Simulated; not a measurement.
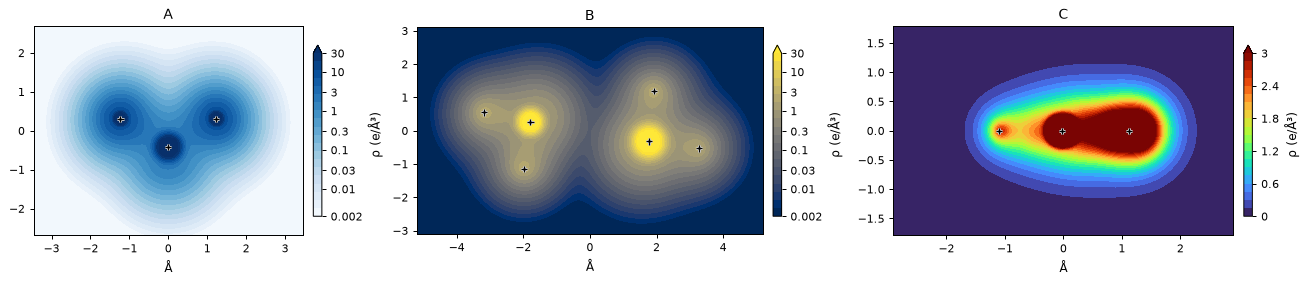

The total electron density of 3 systems, each on a plane through atoms (crosses mark nuclei in the plane).

The calculation used an electronic-structure code, RKS PBE0-D4/def2-TZVPPD.

System 1: HCN, a plane that holds the molecular axis. Geometry: PBE0-D4/def2-TZVP.

```yaml
atoms:
  - { symbol: C, position_ang: [0.0668, -0.3428, 2.3862] }
  - { symbol: N, position_ang: [0.1024, -0.4998, 3.5210] }
  - { symbol: H, position_ang: [0.0337, -0.1950, 1.3224] }
```

System 2: CO···SO2 (SMILES [C-]#[O+].O=S=O), the plane of atoms O3, S4 and O5. Geometry: PBE0-D4/def2-TZVP.

```xyz
5

C    -0.2859   -0.0684   -1.7689
O    -0.2286    0.2814   -2.8335
O    -0.7619    0.7512    1.7029
S    -0.0762   -0.4874    1.4916
O     1.3527   -0.4767    1.4080
```

System 3: PH3···AsH3 (SMILES P.[AsH3]), the plane of atoms H2, P1 and H3. Geometry: PBE0-D4/def2-TZVP.

```xyz
8

P     0.3742    0.0307   -1.7651
H     0.7529    0.0683   -3.1342
H    -0.8927    0.6202   -2.0093
H    -0.1311   -1.2921   -1.8515
As   -0.4398   -0.0334    1.7483
H    -0.7404   -0.0543    3.2421
H     0.9124   -0.6983    1.9463
H     0.1644    1.3588    1.8235
```

**Match each panel to its system.**

Panel A is system 2, CO···SO2: the plane holds O and S. S–O (1.43 Å): the density is about 2.4 e/Å³ at the midpoint. Panel B is system 3, PH3···AsH3: the plane holds P, H and As. As5···P1 (3.61 Å): the density falls to about 0.06 e/Å³ on the way; a non-bonded, intermolecular contact. Panel C is system 1, HCN: the plane holds C, N and H. C–N (1.15 Å): the density is about 3.7 e/Å³ at the midpoint.

Run times: 3 timed runs behind this (PBE0-D4/def2-TZVPPD; inputs of 3 to 8 atoms) needed 0.3 to 1.8 s of wall time each, on 4 threads of Arm Neoverse V1. Launch command: `dft run in.yaml --threads 4 --pin off --events-out ev --progress --plain --max-ram 9574MiB`. The hosts were shared, so the times are rough. The program was a development build.
